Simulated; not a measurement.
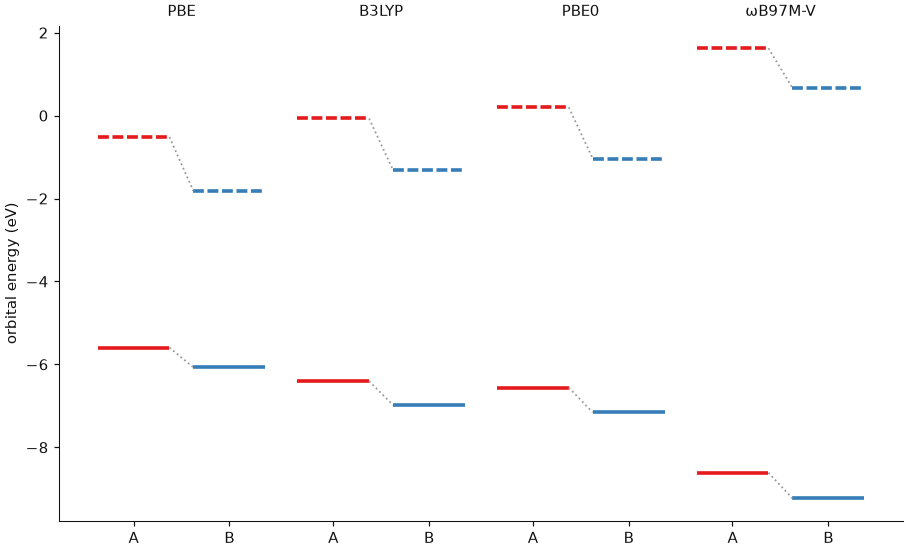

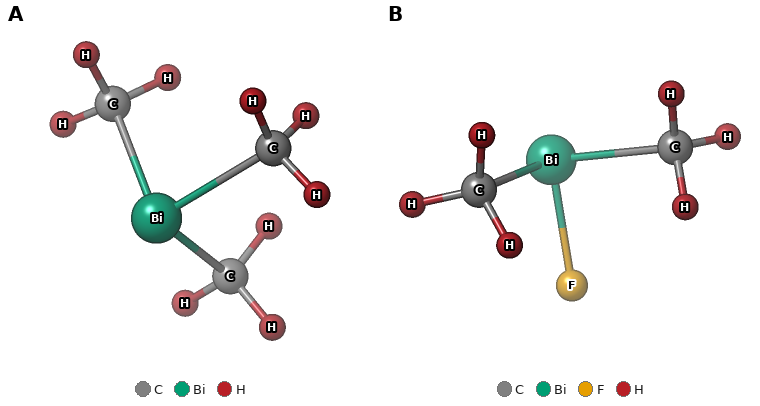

One change: A, C₃H₉Bi (SMILES [CH3][Bi]([CH3])[CH3]), becomes B, C₂H₆BiF (SMILES [CH3][Bi]([CH3])[F]). CH₃ on Bi is replaced by F. HOMO (solid) and LUMO (dashed) computed in def2-TZVPP at PBE0-D4/def2-TZVP geometries, both minima by their frequencies, gas phase. Empty levels above zero depend strongly on the basis.

What does the change do to HOMO and LUMO?

PBE: the HOMO falls by 0.48 eV, the LUMO falls by 1.30 eV, and the separation goes from 5.08 to 4.25 eV. B3LYP: the HOMO falls by 0.58 eV, the LUMO falls by 1.25 eV, and the separation goes from 6.33 to 5.67 eV. PBE0: the HOMO falls by 0.60 eV, the LUMO falls by 1.23 eV, and the separation goes from 6.76 to 6.12 eV. ωB97M-V: the HOMO falls by 0.62 eV, the LUMO falls by 0.95 eV, and the separation goes from 10.24 to 9.90 eV.

Do the functionals agree on the effect?

They agree on the direction for both levels; the HOMO shift lies between −0.62 and −0.48 eV and the LUMO shift between −1.30 and −0.95 eV, while the separations themselves differ by up to 5.6 eV between functionals.

Note: core potentials past krypton; spin-orbit coupling is left out, and with Bi it can shift these values.
